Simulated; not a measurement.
# A vibronic line shape

A model of a colour centre with displaced harmonic modes; the modes are chosen for illustration and stand for no material. The left panel shows one vibration and how strongly an electronic transition excites it, the right one the spectrum that follows, at 0 K and 600 K. The transition without any vibration lies at 4.652 eV (dashed).

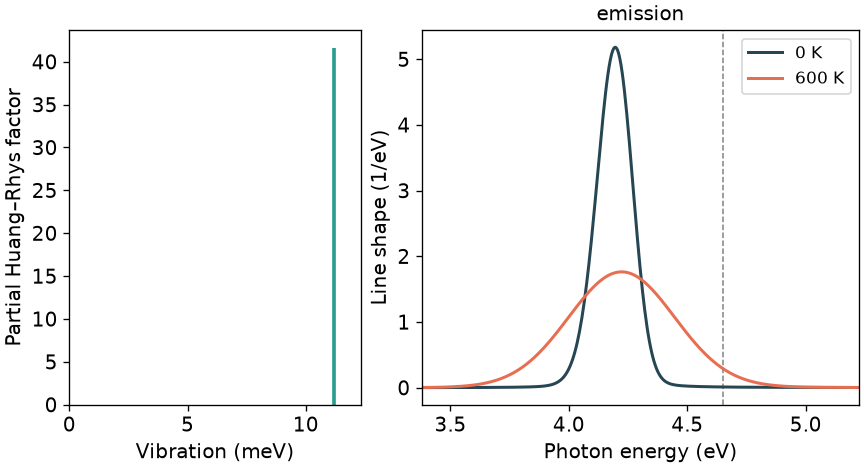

The Huang–Rhys factor is 41.60, the mean number of quanta that the transition leaves behind at low temperature, and the relaxation energy 0.47 eV. At absolute zero the zero-phonon line has a share exp(−41.60) = 8.6 × 10⁻¹⁹ of the line shape, before the factor of the photon energy that emission and absorption add, so the spectrum is all sideband. From 0 K to 600 K the emission's width at half height goes from 175 to 525 meV.

Unless a measurement is named, the values are calculated.

Run time: 2.5 s on 1 thread of Arm Neoverse N1, shared host (sum-sidebands (post-processing)).
